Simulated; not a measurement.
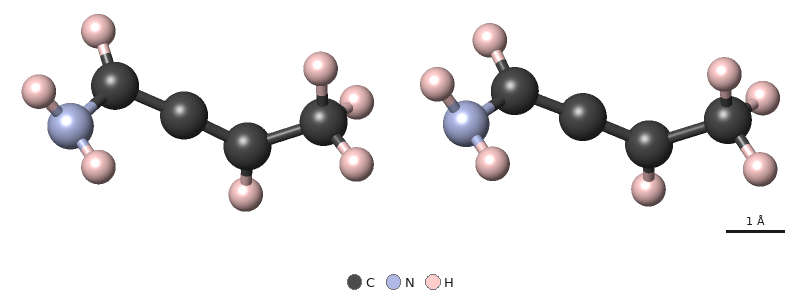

Two geometries of C4H7N (coarse preliminary run), drawn at one scale. One is the start of a relaxation, the other its converged end. Style: ball-and-stick. Shown at a tilt.

All numbers below come from RKS PBE-D4/def2-SVP. Settings: force threshold 0.03 eV/Å; at most 200 steps.

Which of the two is the end point?

The right one is the relaxed one. The start comes from a force field. The atom that moves furthest after the best rigid fit is an H atom (0.27 Å). Largest moves by element: H 0.27 Å, N 0.12 Å, C 0.09 Å. Near-neighbour distances that change, for instance: C–C 1.437 → 1.509 Å, C–H 1.053 → 1.107 Å, C–H 1.154 → 1.107 Å, H–N 0.987 → 1.024 Å. Among the angles between lasting bonds that change: C–C–N 117.7° → 127.1°, N–C–H 121.4° → 113.7°, H–N–H 115.4° → 110.8°. After 4 accepted moves (5 points after the start) the energy has fallen by 0.516 eV. The largest force component goes from 2.7 to 0.023 eV/Å. The line search rejected the trial step at point 3 of the run, counted from 0. The run took of the order of 24 core-seconds on a shared host.
